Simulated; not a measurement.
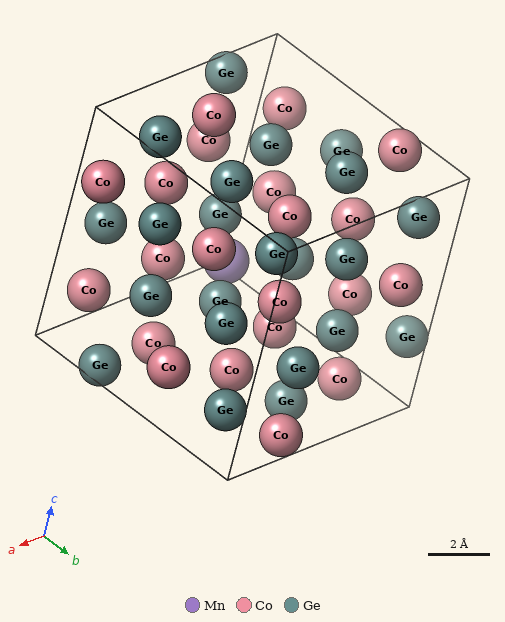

Fig. 1: The structure (spheres-only view of the cell of the calculation, seen at an oblique angle).

## MnCo₁₅Ge₁₆: single-point calculation (part 1 of 3)

System: MnCo₁₅Ge₁₆ (R3, 32 atoms in the cell).
Method: DFT PBE, scalar-relativistic, plane waves, PAW, spin-polarised.

The structure was built on a prototype by a generator; it need not be a known phase. Figures and captions count atoms from 1; the log counts them from 0 in places.

### Output
```
Warning: the band count 266 (scf.n_extra_bands) hosts the net moment |M| = 2.9300 μB (N_el = 494) but caps the reachable moment at 2·n_bands − N_el = 38.0000 μB, below the 299 bands that the automatic rule leaves for it — a moment growing past the seed, or the majority channel's smearing tail, pins there with fewer empty majority states than that count leaves; raise or omit scf.n_extra_bands unless the cap is intended
scf.n_extra_bands = 19 over 247 filled bands (N_el = 494.0): the run solves 266 bands
Engine: dft, x86_64-unknown-linux-gnu
Pseudopotentials: kind: paw
Pseudopotential: Mn, paw, valence charge 15, recommended cutoff 420 eV (normal), Mn.paw
Pseudopotential: Co, paw, valence charge 17, recommended cutoff 420 eV (normal), Co.paw
Pseudopotential: Ge, paw, valence charge 14, recommended cutoff 420 eV (normal), Ge.paw
Functional definition: PBE
  parameter kappa = 0.804
  parameter beta = 0.06672455060314922
  exchange = pbe_x(kappa = kappa, mu = beta*pi^2/3)
  correlation = pbe_c(beta = beta)
Crystal: 32 atoms, lattice volume = 400.759 Å³
Basis set: ecut = 420 eV, 7803 PW (Γ), exchange–correlation on 108×108×108 points (8 copies of the dense FFT grid, shifted against one another)
Bands: 266, of which v1, the nominal top of the filled ones, is band 247 counted from 1 (246 counted from 0)
Symmetry: 3 space group operations
Space group: R3 (ITA 146), of the structure as read, at distance tolerance 7.4e-5 Å
Magnetic group: BNS 146.10 (UNI 1240), of the structure as read, at distance tolerance 7.4e-5 Å
k-points: 40 of 216 (time reversal used)
Non-local potential: Mn, projectors of the file, l = 0: 3, l = 1: 2, l = 2: 3, l = 3: 1
Non-local potential: Co, projectors of the file, l = 0: 3, l = 1: 2, l = 2: 3, l = 3: 1
Non-local potential: Ge, projectors of the file, l = 0: 2, l = 1: 2, l = 2: 3, l = 3: 1
PAW form: soft (Blöchl's): semilocal exchange-correlation on the pseudo side does not see the compensation charge
PAW one-centre angular grid: Mn, 590 points (default); XC on 64 Gauss nodes
PAW one-centre angular grid: Co, 590 points (default); XC on 64 Gauss nodes
PAW one-centre angular grid: Ge, 590 points (default); XC on 64 Gauss nodes
Initial density: superposition of atomic densities (chi_scale 0.1, normalization cell, long waves kept (reshape's long-wave potential 0.06 eV rms))
Starting moments: Σ|m| = 2.93 μB on 7 of 32 sites
Initial wavefunctions: pseudopotential atomic-orbital guess
Functional: x = pbe(κ = 0.804, μ = 0.2195149727645171), c = pbe(β = 0.06672455060314922)
SCF iter   1: F=—  HF=-149468.889439 eV  |F-HF|=—  |Δ(HF+E_count)|=         —  Δρ=3.27e-2 (↑3.27e-2 ↓3.26e-2)  dr2=2.74e1  dr2_m=3.21e-1  M=1.828 μB ∫|m|=4.002 μB  β_m=0.30  ethr=3.10e-3  ⟨swp⟩=4.0  Hψ=66563  notcnv=0
Mixer restart at iter 1: flushing history
preconditioner: auto → Kerker (q_TF=auto, 2.825 Å⁻¹)  [metal: Δε(μ)=0.001 eV  Ē_g=14.009 eV  σ=0.100 eV  W_gap=0.01  n_scr=140 (ndim 8)  ℏωp=35.5 eV  f_vac=0.000  D(μ)=18.62/eV (n_scr^D=176)]
spin=Collinear: Kerker preconditioning applied to the charge; magnetization (m = ρ↑ − ρ↓) channel mixes plain (no charge-response kernel on spin).
SCF iter   2: F=—  HF=-149492.965276 eV  |F-HF|=—  |Δ(HF+E_count)|=    2.41e1  Δρ=2.33e-2 (↑1.85e-2 ↓2.33e-2)  dr2=1.30e1  dr2_m=2.48e-1  M=1.921 μB ∫|m|=3.566 μB  β_m=0.47  ethr=3.10e-3  ⟨swp⟩=2.0  Hψ=42387  notcnv=0  defer=574
SCF iter   3: F=—  HF=-149514.419420 eV  |F-HF|=—  |Δ(HF+E_count)|=    2.15e1  Δρ=1.35e-2 (↑1.28e-2 ↓1.35e-2)  dr2=6.63e0  dr2_m=9.17e-3  M=2.002 μB ∫|m|=3.341 μB  β_m=0.59  ethr=2.64e-3  ⟨swp⟩=2.0  Hψ=29788  notcnv=0  defer=574
SCF iter   4: F=—  HF=-149511.955129 eV  |F-HF|=—  |Δ(HF+E_count)|=    2.46e0  Δρ=1.43e-2 (↑1.17e-2 ↓1.43e-2)  dr2=1.91e0  dr2_m=4.83e-2  M=2.018 μB ∫|m|=3.163 μB  β_m=0.70  ethr=1.34e-3  ⟨swp⟩=2.3  Hψ=35414  notcnv=0  defer=734
SCF iter   5: F=—  HF=-149516.446635 eV  |F-HF|=—  |Δ(HF+E_count)|=    4.49e0  Δρ=4.55e-3 (↑2.40e-3 ↓4.55e-3)  dr2=1.02e-1  dr2_m=2.59e-2  M=2.066 μB ∫|m|=3.329 μB  β_m=0.81  ethr=3.88e-4  ⟨swp⟩=2.0  Hψ=42195  notcnv=0  defer=769
SCF iter   6: F=—  HF=-149516.659219 eV  |F-HF|=—  |Δ(HF+E_count)|=   2.13e-1  Δρ=6.83e-3 (↑6.83e-3 ↓4.72e-3)  dr2=2.74e-1  dr2_m=2.15e-2  M=2.104 μB ∫|m|=3.432 μB  β_m=0.81  ethr=2.07e-5  ⟨swp⟩=2.1  Hψ=41712  notcnv=0  defer=769
SCF iter   7: F=—  HF=-149516.657114 eV  |F-HF|=—  |Δ(HF+E_count)|=   2.10e-3  Δρ=2.88e-3 (↑2.75e-3 ↓2.88e-3)  dr2=6.97e-2  dr2_m=5.06e-3  M=2.116 μB ∫|m|=3.454 μB  β_m=0.65  ethr=2.07e-5  ⟨swp⟩=2.0  Hψ=41551  notcnv=0  defer=769
SCF iter   8: F=—  HF=-149516.647055 eV  |F-HF|=—  |Δ(HF+E_count)|=   1.01e-2  Δρ=1.45e-3 (↑1.45e-3 ↓1.42e-3)  dr2=8.21e-3  dr2_m=4.33e-3  M=2.122 μB ∫|m|=3.473 μB  β_m=0.83  ethr=1.41e-5  ⟨swp⟩=2.0  Hψ=36355  notcnv=0  defer=769
SCF iter   9: F=—  HF=-149516.646629 eV  |F-HF|=—  |Δ(HF+E_count)|=   4.25e-4  Δρ=1.44e-3 (↑1.44e-3 ↓1.07e-3)  dr2=1.04e-2  dr2_m=2.45e-3  M=2.130 μB ∫|m|=3.509 μB  β_m=0.85  ethr=1.66e-6  ⟨swp⟩=2.0  Hψ=38831  notcnv=0  defer=769
SCF iter  10: F=—  HF=-149516.642444 eV  |F-HF|=—  |Δ(HF+E_count)|=   4.19e-3  Δρ=1.43e-3 (↑1.42e-3 ↓1.43e-3)  dr2=2.22e-2  dr2_m=4.81e-4  M=2.134 μB ∫|m|=3.532 μB  β_m=0.72  ethr=1.66e-6  ⟨swp⟩=2.0  Hψ=40782  notcnv=0  defer=769
SCF iter  11: F=—  HF=-149516.645645 eV  |F-HF|=—  |Δ(HF+E_count)|=   3.20e-3  Δρ=3.61e-4 (↑3.61e-4 ↓3.08e-4)  dr2=8.04e-4  dr2_m=2.98e-5  M=2.137 μB ∫|m|=3.558 μB  β_m=0.80  ethr=1.66e-6  ⟨swp⟩=2.0  Hψ=42181  notcnv=0  defer=753
SCF iter  12: F=—  HF=-149516.646244 eV  |F-HF|=—  |Δ(HF+E_count)|=   6.00e-4  Δρ=2.94e-4 (↑2.94e-4 ↓2.54e-4)  dr2=7.92e-4  dr2_m=9.74e-6  M=2.135 μB ∫|m|=3.547 μB  β_m=0.87  ethr=1.63e-7  ⟨swp⟩=2.0  Hψ=44682  notcnv=0  defer=712
SCF iter  13: F=—  HF=-149516.646335 eV  |F-HF|=—  |Δ(HF+E_count)|=   9.08e-5  Δρ=2.21e-4 (↑2.21e-4 ↓1.98e-4)  dr2=4.70e-4  dr2_m=3.93e-6  M=2.133 μB ∫|m|=3.542 μB  β_m=0.73  ethr=1.60e-7  ⟨swp⟩=2.0  Hψ=27368  notcnv=0  defer=712
SCF iter  14: F=—  HF=-149516.646314 eV  |F-HF|=—  |Δ(HF+E_count)|=   2.12e-5  Δρ=5.49e-5 (↑5.49e-5 ↓4.10e-5)  dr2=2.39e-5  dr2_m=1.83e-6  M=2.133 μB ∫|m|=3.539 μB  β_m=0.77  ethr=9.51e-8  ⟨swp⟩=2.0  Hψ=27455  notcnv=0  defer=712
SCF iter  15: F=—  HF=-149516.646316 eV  |F-HF|=—  |Δ(HF+E_count)|=   2.04e-6  Δρ=3.27e-5 (↑3.27e-5 ↓3.10e-5)  dr2=6.81e-6  dr2_m=2.13e-6  M=2.133 μB ∫|m|=3.539 μB  β_m=0.89  ethr=4.85e-9  ⟨swp⟩=2.0  Hψ=39951  notcnv=0  defer=712
SCF iter  16: F=—  HF=-149516.646317 eV  |F-HF|=—  |Δ(HF+E_count)|=   1.47e-6  Δρ=1.99e-5 (↑1.99e-5 ↓1.47e-5)  dr2=3.51e-6  dr2_m=1.90e-7  M=2.133 μB ∫|m|=3.537 μB  β_m=0.78  ethr=1.38e-9  ⟨swp⟩=2.0  Hψ=39923  notcnv=0  defer=712
SCF iter  17: F=—  HF=-149516.646317 eV  |F-HF|=—  |Δ(HF+E_count)|=   4.62e-7  Δρ=1.20e-5 (↑1.20e-5 ↓9.57e-6)  dr2=1.78e-6  dr2_m=7.70e-8  M=2.133 μB ∫|m|=3.537 μB  β_m=0.70  ethr=7.11e-10  ⟨swp⟩=2.0  Hψ=35942  notcnv=0  defer=712
SCF iter  18: F=—  HF=-149516.646317 eV  |F-HF|=—  |Δ(HF+E_count)|=   1.94e-7  Δρ=6.52e-6 (↑6.33e-6 ↓6.52e-6)  dr2=4.43e-7  dr2_m=1.38e-8  M=2.133 μB ∫|m|=3.537 μB  β_m=0.61  ethr=3.59e-10  ⟨swp⟩=2.0  Hψ=39938  notcnv=0  defer=712
SCF iter  19: F=—  HF=-149516.646317 eV  |F-HF|=—  |Δ(HF+E_count)|=   1.87e-8  Δρ=4.52e-6 (↑4.52e-6 ↓3.31e-6)  dr2=1.70e-7  dr2_m=5.50e-9  M=2.133 μB ∫|m|=3.536 μB  β_m=0.58  ethr=8.96e-11  ⟨swp⟩=2.0  Hψ=28144  notcnv=0  defer=712
SCF iter  20: F=—  HF=-149516.646317 eV  |F-HF|=—  |Δ(HF+E_count)|=   2.61e-8  Δρ=2.52e-6 (↑1.25e-6 ↓2.52e-6)  dr2=2.68e-8  dr2_m=3.91e-9  M=2.133 μB ∫|m|=3.536 μB  β_m=0.62  ethr=3.44e-11  ⟨swp⟩=2.0  Hψ=27458  notcnv=0  defer=712
SCF iter  21: F=-149516.646317 eV  HF=-149516.646317 eV  |F-HF|=6.39e-8  |Δ(HF+E_count)|=   9.98e-9  Δρ=2.50e-6 (↑2.50e-6 ↓2.02e-6)  dr2=6.91e-8  dr2_m=1.26e-9  M=2.133 μB ∫|m|=3.536 μB  ethr=5.42e-12  ⟨swp⟩=9.8  Hψ=147929  notcnv=0
SCF 1 converged in 21 iterations: F = -149516.646317 eV  dr2 = 6.91e-8
  greatest PAW one-centre occupation: 1.001 electrons in one spin orbital (limit 2), on the Co atom at site 9 (counted from 0), in its partial waves of l = 1
```

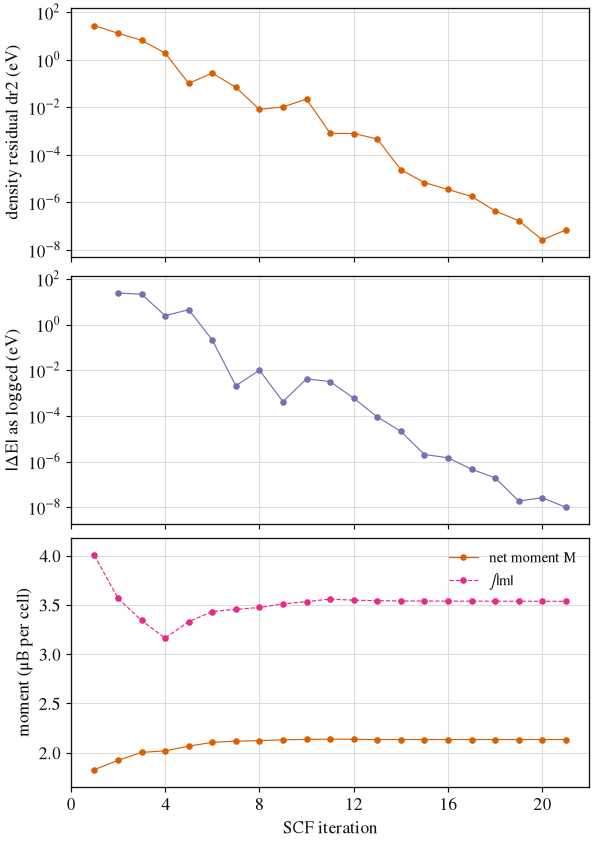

Fig. 2: Convergence of the self-consistent field: density residual dr2, size of the energy change and magnetic moment against the SCF iteration. The residual falls unevenly and jumps up by a factor of two or more 3 times on the way down. The net moment goes from 1.8 to 2.1 μB per cell.

```
NSCF: frozen V_eff on 2 k-points
SCF converged after 21 iterations
Magnetization: 2.1332 μB (248.0666 up, 245.9334 down)
Absolute magnetization: 3.5615 μB (∫|ρ↑−ρ↓|, with the PAW one-centre terms)
Spin contamination: 0.3496 ħ² per cell (⟨S²⟩ above its minimum at these occupations)
Per-site moments (μB) at R_I (Å): [(1.2986437705972775, 0.9793292686160449), (-0.06450781440388899, 0.9813219512480913), (-0.06450781440388925, 0.9813219512480913), (-0.0645078144038889, 0.9813219512480913), (-0.0451678229702936, 0.9815591864308093), (-0.0076562793533751445, 0.9812090727930985), (0.254215409181741, 0.9864061706418635), (0.19773180896719483, 0.9745932564086792), (-0.04516782297029388, 0.9815591864308093), (0.25421540918174046, 0.9864061706418635), (0.19773180896719414, 0.9745932564086792), (-0.007656279353375314, 0.9812090727930985), (-0.04516782297029375, 0.9815591864308092), (0.1977318089671943, 0.9745932564086792), (-0.007656279353375285, 0.9812090727930989), (0.25421540918174035, 0.9864061706418635), (-0.013871035262033668, 0.9793292686160449), (-0.004773588156678927, 0.9813219512480913), (-0.0047735881566794884, 0.9813219512480913), (-0.004773588156679128, 0.9813219512480913), (-0.007958171787891637, 0.9864061706418635), (-0.0026397131394408383, 0.9745932564086792), (3.361923734707989e-5, 0.9815591864308093), (-0.017077892896086355, 0.9812090727930985), (-0.007958171787891294, 0.9864061706418635), (3.3619237346423234e-5, 0.9815591864308093), (-0.017077892896085838, 0.9812090727930985), (-0.002639713139441205, 0.9745932564086792), (-0.007958171787891512, 0.9864061706418635), (-0.017077892896086484, 0.9812090727930989), (-0.0026397131394406957, 0.9745932564086792), (3.3619237346762034e-5, 0.9815591864308092)]
Free energy (F): -149516.646317 eV
Harris-Foulkes:  -149516.646317 eV  (|F-HF|=6.39e-8)
Internal energy: -149516.587189 eV  (E = F + TS)
E sigma→0 (E₀):  -149516.616753 eV
Entropy (-TS):   -0.059128 eV (-1.848 meV/atom)
Fermi energy:    16.981102 eV
--- Per-component energies (eV) ---
  E_band       = -4781.972054
  E_kinetic    = 8952.011074
  E_local      = -77500.094213  (includes V_loc(G=0)·N_el)
  E_nonlocal   = 13837.644092
  E_hartree    = 33478.545321
  E_xc         = -3724.988392
  E_vxc        = -4282.612024  (∫ρ·V_xc dr)
  E_paw        = -56409.219276  (= ΣΔE_a)
  E_vpaw       = -12745.984159  (= ΣTr[D̂ρ^β])
  E_aug_tail   = 0.006433  (compensation charges beyond the density's cutoff)
  E_ewald      = -68150.492227
  E_smearing   = -0.059128  (= −TS)
  E_closure    = -0.000000  (closes the sum)
  Σ components = -149516.646317   (vs F -149516.646317, Δ=0.00e0)
--- Forces (eV/Å), atoms counted from 1 ---
  atom   1  Mn    -0.00035402    -0.00035402    -0.00035402
  atom   2  Co    -0.00022771     0.00070098    -0.00113671
  atom   3  Co     0.00070098    -0.00113671    -0.00022771
  atom   4  Co    -0.00113671    -0.00022771     0.00070098
  atom   5  Co    -0.00094486     0.00125036    -0.00064605
  atom   6  Co    -0.00019697     0.00055349     0.00019755
  atom   7  Co    -0.00055861     0.00111958     0.00073677
  atom   8  Co    -0.00001674     0.00110534    -0.00056106
  atom   9  Co    -0.00064605    -0.00094486     0.00125036
  atom  10  Co     0.00073677    -0.00055861     0.00111958
  atom  11  Co    -0.00056106    -0.00001674     0.00110534
  atom  12  Co     0.00019755    -0.00019697     0.00055349
  atom  13  Co     0.00125036    -0.00064605    -0.00094486
  atom  14  Co     0.00110534    -0.00056106    -0.00001674
  atom  15  Co     0.00055349     0.00019755    -0.00019697
  atom  16  Co     0.00111958     0.00073677    -0.00055861
  atom  17  Ge     0.00353509     0.00353509     0.00353509
  atom  18  Ge     0.00015826     0.00092422    -0.00124832
  atom  19  Ge     0.00092422    -0.00124832     0.00015826
  atom  20  Ge    -0.00124832     0.00015826     0.00092422
  atom  21  Ge     0.00005434     0.00033718    -0.00137413
  atom  22  Ge    -0.00066515     0.00030351     0.00013399
  atom  23  Ge    -0.00135701     0.00074337    -0.00095382
  atom  24  Ge    -0.00184838    -0.00008064     0.00034805
  atom  25  Ge    -0.00137413     0.00005434     0.00033718
  atom  26  Ge    -0.00095382    -0.00135701     0.00074337
  atom  27  Ge     0.00034805    -0.00184838    -0.00008064
  atom  28  Ge     0.00013399    -0.00066515     0.00030351
  atom  29  Ge     0.00033718    -0.00137413     0.00005434
  atom  30  Ge    -0.00008064     0.00034805    -0.00184838
  atom  31  Ge     0.00030351     0.00013399    -0.00066515
  atom  32  Ge     0.00074337    -0.00095382    -0.00135701
  max |Σ_I F_I| component: 3.19e-5 eV/Å
--- Stress (GPa, compression-positive) ---
        0.025724       0.000711       0.000711
        0.000711       0.025724       0.000711
        0.000711       0.000711       0.025724
  P = ⅓ Tr σ = 0.0257 GPa (0.257 kbar)
--- Band table (eV; the first three rows and the last of 80) ---
  k-point 0 ↑: bands = ["-77.8287", "-77.8286", "-77.8286", "-77.7791", "-77.7791", "-77.7791", "-77.6318", "-77.6295", "-77.6295", "-77.6044", ... 56 levels left out ..., "-7.8199", "-7.8178", "-7.8158", "-7.8158", "-7.8120", "-7.8120", "-7.8065", "-7.7981", "-7.7908", "-7.7908", "-7.7889", "-7.7883", "-7.7883", "-7.7868", "-7.7800", "-7.7800", "-7.7798", "-7.7711", "-7.7711", "-7.7703", "-7.7668", "-7.7668", "-7.7569", "-7.7569", "-7.7564", "-7.7522", "-7.7472", "-7.7472", "-7.7466",
      "-7.7425", "-7.7389", "-7.7389", "-7.7370", "-7.7363", "-7.7363", "-7.7349", "-7.7299", "-7.7299", "-7.7213", "-7.7213", "-7.7201", "-7.7180", "-7.7180", "-7.7117", "-7.7117", "-7.7104", "-7.7066", "-7.6993", "-7.6993", "-7.6963", "-7.6963", "-7.6911", "-7.6909", "-7.6909", "-7.6878", "-7.6845", "-7.6845", "-7.6821", "-7.6821", "-7.6688", "-7.6674", "-7.6674", "-7.6631", "-7.6625", "-7.6524", "-7.6524", "-7.6474", "-7.6474", "-7.6373",
      "-7.6270", "-7.6270", "-7.6262", "-7.6239", "-7.6201", "-7.6201", "-7.6080", "-7.6056", "-7.6056", "3.4420", "6.0896", "6.0896", "6.1298", "6.1310", "6.1310", "6.1731", "7.3371", "7.3371", "7.3397", "7.3624", "7.3624", "7.4433", "8.4819", "8.4819", "8.4852", "11.9132", "11.9132", "11.9430", "12.3123", "12.3158", "12.3158", "12.3190", "12.3190", "12.3628", "12.8390", "12.8390", "12.8546", "12.8557", "12.8557", "12.8743",
      "12.9275", "12.9275", "12.9364", "12.9364", "12.9662", "12.9888", "13.6632", "13.6686", "13.6686", "13.8718", "13.8718", "13.9009", "13.9304", "13.9331", "13.9331", "14.0643", "14.2948", "14.2948", "14.5363", "14.5717", "14.5717", "14.7997", "14.7997", "14.8118", "14.8118", "14.8209", "14.8259", "15.0773", "15.0922", "15.0922", "15.1669", "15.2011", "15.2011", "15.2226", "15.2460", "15.2460", "15.3956", "15.3956", "15.4109", "15.4293",
      "15.4551", "15.4551", "15.5484", "15.5484", "15.5569", "15.5838", "15.5886", "15.5886", "15.6718", "15.6735", "15.6735", "15.7039", "15.7039", "15.7656", "16.0914", "16.1204", "16.1204", "16.1496", "16.1918", "16.1918", "16.2416", "16.2416", "16.2461", "16.3562", "16.3562", "16.8016", "16.8838", "16.8838", "16.9581", "16.9655", "16.9655", "16.9697", "16.9742", "16.9742", "17.2320", "17.2804", "17.2804", "17.3088", "17.4010", "17.4010",
      "18.3527", "18.3527", "18.4125", "18.4196", "18.4196", "18.4693", "18.7359", "18.7359", "18.8922", "19.0353", "19.0353"]
```

Timing: the run behind this (32 atoms in its input) took 5.8 min of wall time on 8 threads of Intel Xeon Platinum 8375C (Ice Lake), with a peak memory of 8.5 GiB. The command was `dft run input.yaml --threads 8 --pin off --max-ram 22528MiB --backend cpu --events-out ev --progress --plain --runs-dir out`. The machine was shared with other jobs. The program was a development build.
